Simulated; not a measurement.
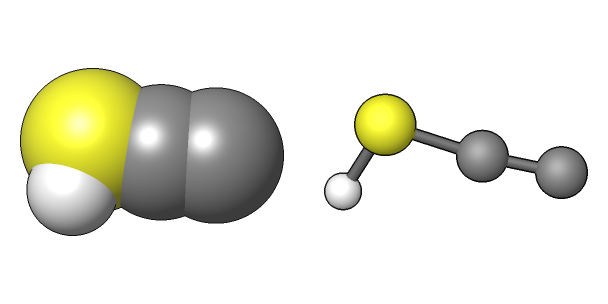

The picture comes from a calculation with the program.

Both panels show the same species. Colours: carbon grey, sulfur yellow, hydrogen white.

Charge 0, doublet.

> Give the formula.

C₂HS, 4 atoms: 2 carbon, 1 hydrogen and 1 sulfur.

> How many bonds of each kind are drawn?

1 C–C, 1 C–S, 1 S–H. Sticks follow a distance rule.

The PBE0-D4/def2-TZVP run behind this (4 atoms in its input) took 25 s on 2 threads of Intel Xeon Platinum 8259CL. The host was shared with other jobs. The program was a development build.
